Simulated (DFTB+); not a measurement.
## Energy and gradient calculation, with input and output: CH3F3STi

CH3F3STi (Ti(SMe)F3), computed with GFN2-xTB, R-SCC, dispersion built in (DFTB+ 25.1).

The geometry comes from this level: GFN2-xTB.

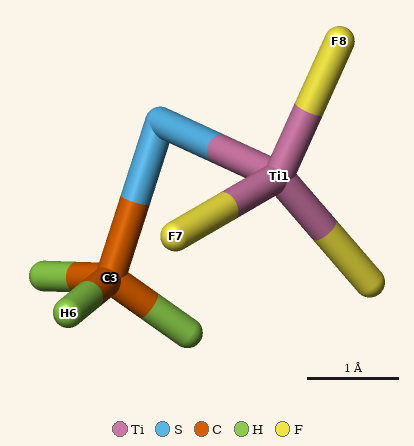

Fig. 1: The structure (stick view, seen at a tilt; atoms are numbered from 1 in the order of the input). Sticks mark near contacts. Bond lengths as drawn: C–H 1.09 Å, C–S 1.84 Å, F–Ti 1.69 to 1.70 Å and S–Ti 2.27 Å.

## The input (dftb_in.hsd)
```
# GFN2-XTB energy and gradient
Geometry = xyzFormat {
  <<< "mol.xyz"
}

Hamiltonian = xTB {
  Method = "GFN2-xTB"
  Filling = Gaussian {
    Temperature [K] = 6000
  }
}

Analysis = {
  PrintForces = Yes
}

Options = {
  WriteResultsTag = Yes
}

ParserOptions = {
  ParserVersion = 14
}
```

## File mol.xyz
```
9

Ti    -0.348200     0.780540    -1.260540
S     -0.519130     0.876760     1.002800
C      0.331000    -0.744880     1.214500
H     -0.284560    -1.530960     0.772290
H      0.435900    -0.915380     2.283010
H      1.317890    -0.697840     0.748120
F      1.340770     0.724920    -1.480770
F     -1.155770     2.206480    -1.671070
F     -1.117890    -0.699640    -1.608330
```

Run on 1 thread of AMD EPYC (Zen 5), 32 GiB of memory available, shared host.

Run as:
```bash
dftb+ > run.log
```

## The program's output
```
|  DFTB+ development version (commit: a23bfb2)

Reading input file 'dftb_in.hsd'
Parser version: 14

--------------------------------------------------------------------------------

Processed input in HSD format written to 'dftb_pin.hsd'

Starting initialization...
--------------------------------------------------------------------------------
OpenMP threads:              1
Chosen random seed:          18458124
Current stacksize:           unlimited
Mode:                        Static calculation
Self consistent charges:     Yes
SCC-tolerance:                 0.100000E-04
Max. scc iterations:                    100
Shell resolved Hubbard:      Yes
Spin polarisation:           No
Nr. of up electrons:            19.000000
Nr. of down electrons:          19.000000
Periodic boundaries:         No
Electronic solver:           Relatively robust
Mixer:                       Broyden mixer
Mixing parameter:                  0.200000
Nr. of chrg. vec. in memory:            100
Max. SCC-cycles:                        100
tblite library version:      0.3.0
-> parametrization:          GFN2-xTB
-> repulsion:                Yes
-> dispersion:               Yes
-> halogen bonding:          No
-> electrostatics:           Yes
   -> isotropic:             Yes
   -> anisotropic:           Yes
   -> third-order:           Yes
Electronic temperature:              0.190009E-01 H      0.517041E+00 eV
Initial charges:             Set automatically (system chrg:   0.000E+00)
Included shells:            Ti:  d, s, p
                             S:  s, p, d
                             C:  s, p
                             H:  s
                             F:  s, p
Extra options:
                             Mulliken analysis
                             Force calculation
Force type                   original

--------------------------------------------------------------------------------

***  Geometry step: 0

 iSCC Total electronic   Diff electronic      SCC error
    1   -0.22941428E+02    0.00000000E+00    0.17523056E+01
    2   -0.23053915E+02   -0.22941428E+02    0.11959311E+01
    3   -0.23080568E+02   -0.11248669E+00    0.12098080E+01
    4   -0.23074961E+02   -0.26653297E-01    0.95732225E+00
    5   -0.23125469E+02    0.56070637E-02    0.45239550E+00
    6   -0.23121253E+02   -0.50507167E-01    0.29664991E+00
    7   -0.23126357E+02    0.42156222E-02    0.42993472E-01
    8   -0.23127061E+02   -0.51042833E-02    0.55594089E-01
    9   -0.23127482E+02   -0.70341225E-03    0.11657563E-01
   10   -0.23127558E+02   -0.42106547E-03    0.11824677E-01
   11   -0.23127556E+02   -0.76252984E-04    0.65353260E-02
   12   -0.23127549E+02    0.15913931E-05    0.67096057E-03
   13   -0.23127549E+02    0.72619626E-05    0.31469710E-03
   14   -0.23127546E+02    0.51060149E-06    0.29957615E-03
   15   -0.23127547E+02    0.24157587E-05    0.43711143E-04
   16   -0.23127548E+02   -0.13150604E-05    0.27782190E-04
   17   -0.23127548E+02   -0.31409060E-06    0.55848936E-05

Total Energy:                      -23.0271339638 H         -626.6002 eV
Extrapolated to 0K:                -23.0273429848 H         -626.6059 eV
Total Mermin free energy:          -23.0275520059 H         -626.6116 eV
Force related energy:              -23.0275520059 H         -626.6116 eV

--------------------------------------------------------------------------------
--------------------------------------------------------------------------------
SCC                                    +       0.01 ( 78.0%)       0.02 ( 95.5%)
--------------------------------------------------------------------------------
Missing                                +       0.00 ( 22.0%)       0.00 (  4.5%)
Total                                  =       0.01 (100.0%)       0.02 (100.0%)
--------------------------------------------------------------------------------
```

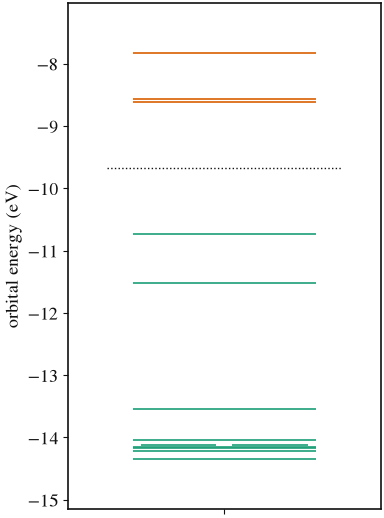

Fig. 2: Orbital energies near the frontier; the dotted line parts filled from empty levels, and levels within 0.02 eV of each other stand side by side. Highest filled −10.74 eV, lowest empty −8.62 eV, 2.12 eV apart.

## Results in brief

```json
{"quantity": "outcome", "value": "converged"}
{"quantity": "Mermin free energy", "value": "−23.027552 hartree"}
{"quantity": "basis functions", "value": "37"}
{"quantity": "largest force", "value": "0.020 eV/Å"}
{"quantity": "HOMO", "value": "−10.74 eV"}
{"quantity": "LUMO", "value": "−8.62 eV"}
{"quantity": "dipole moment", "value": "2.33 D"}
{"quantity": "peak memory", "value": "0.075 GiB"}
```

## Notes

Settings noted for this run: electronic_temperature. These settings are looser than, or depart from, a standard set-up, so the numbers are not reference values for this system.

Time and hardware: the DFTB+ run behind this (9 atoms in its input) took 0.04 s (wall time) on one thread of AMD EPYC 9R45 (Zen 5). The machine was shared, so the time is rough.
